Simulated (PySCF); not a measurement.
Input file:

```
{"job": {"kind": "uv", "xc": "wB97X-D", "basis": "def2-SVPD", "nstates": 8, "ntriplets": 3}, "charge": 0, "multiplicity": 1}
C     -1.455587     0.962732     2.481808
N     -0.712294     0.132694     2.096523
Ga    -0.502699    -0.769502     0.360926
C     -2.191133     0.332814    -0.237870
N     -2.828789     1.190683     0.389539
C      1.202171    -0.281604    -0.592728
C      1.400280     0.963815    -1.013203
C      2.219298    -1.368046    -0.800695
H     -1.740907     1.582854     3.302373
H     -0.768686    -2.260560     0.721746
H     -2.536528     0.144181    -1.253929
H     -2.442707     1.336803     1.391735
H      0.653071     1.733985    -0.855197
H      2.300764     1.278878    -1.526199
H      1.754087    -2.211918    -1.316732
H      2.566266    -1.734236     0.168518
H      3.076393    -1.021545    -1.378139
```

Launched as:

```sh
OMP_NUM_THREADS=1 python probes_run.py task.json out
```

Geometry: GFN2-xTB.

The calculation used wB97X-D/def2-SVPD, SCF density, gas phase (PySCF 2.14.0).

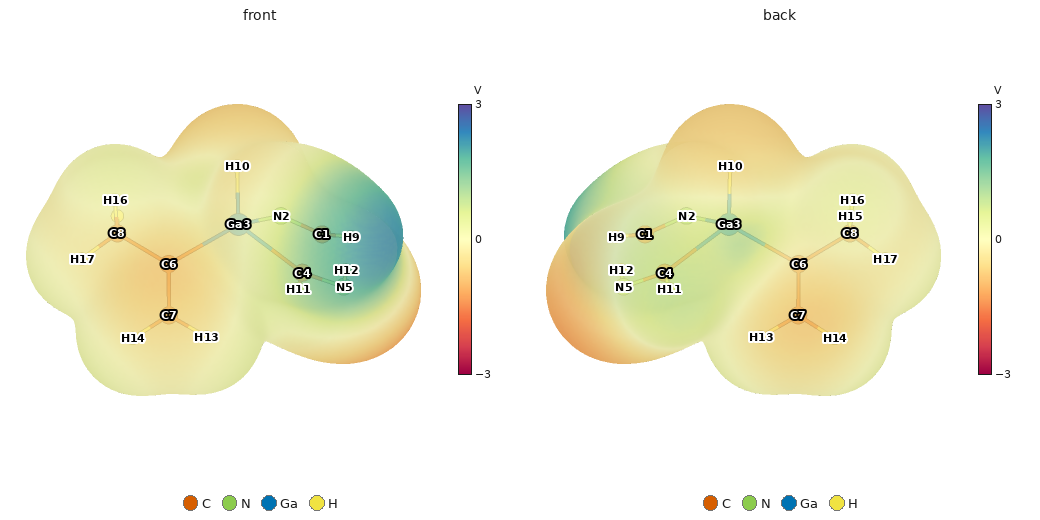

C5H9GaN2. The molecular electrostatic potential painted on the density surface at 0.001 e/bohr³, seen from the front and from behind; red is negative and blue positive.

Where is the surface potential most negative and most positive?

The most negative region (about −1.2 V) lies over N5, the most positive (about +2.2 V) over H9. N5 is a likely acceptor of a hydrogen bond.

What dipole moment does the calculation give?

Its dipole moment is 2.65 D.

Time and hardware: the TDDFT wB97X-D/def2-SVPD run behind this (17 atoms in its input) needed 73 s of wall time on one thread of Arm Neoverse V2, with a peak memory of 1.1 GiB. The host was shared with other jobs, which can slow a run.
